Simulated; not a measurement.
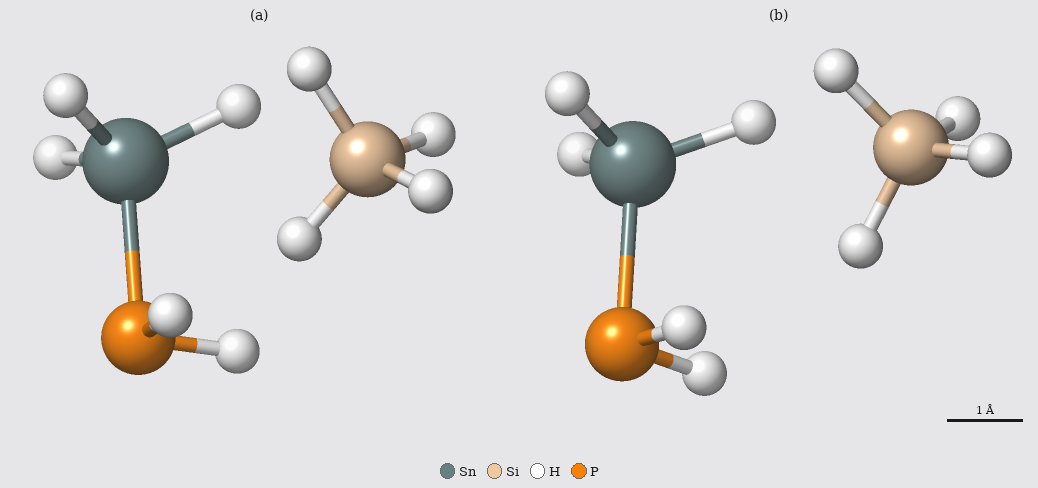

The structure of SnSiPH9 before (left) and after (right) a relaxation, at one scale.

Style: ball-and-stick. Shown at a tilt.

The run was meant to prepare an end point of a later path (reaction) calculation, from a guessed geometry; whether the relaxed structure still is that end point isn't judged here.

The calculation used RKS PBE0-D4/def2-SVP. (no spin polarisation; force threshold 0.03 eV/Å; at most 50 steps)

### Describe what moved and what it gained.

The atom that moves furthest after the best rigid fit is an H atom (0.85 Å). Largest moves by element: H 0.85 Å, P 0.48 Å, Si 0.42 Å, Sn 0.18 Å. Among the contacts that change: P–Sn 2.476 → 2.521 Å, H–Si 1.451 → 1.493 Å, H–P 1.423 → 1.430 Å. Among other motions, groups turn about P–Sn by about 25°. The energy falls by 0.192 eV in 10 accepted moves (12 points after the start). Largest force component: 0.96 eV/Å at the start, 0.019 eV/Å at the end. The line search rejected the trial steps at points 9, 11 of the run, counted from 0. The forces were under the threshold at step 7 (counted from 0), but the run went on from there. The run took 42 s on 2 threads of Arm Neoverse V1, with other jobs on the host, peak memory 0.26 GiB.
